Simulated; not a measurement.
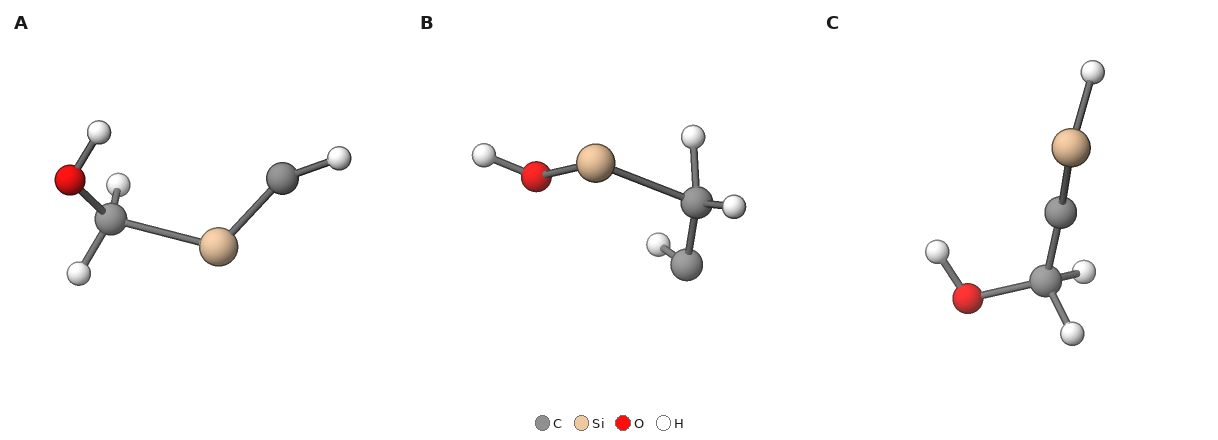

3 stationary structures of one formula. Geometries: PBE-D4/def2-SVP. Electronic energies: PBE-D4/def2-SVP, without zero-point energy. No frequency run is at hand to confirm each as a minimum. Each is one conformer, not always the lowest.

> Which is lowest in energy, and by how much?

B is lowest (C1); C lies 0.203 eV above it (C1), A lies 0.490 eV above it (C1).

Time and hardware: 3 timed runs behind this (inputs of 8 atoms) took 9.5 to 33 s of wall time each, on 2 threads of Intel Xeon Platinum 8488C. The hosts were shared with other jobs. The program was a development build.
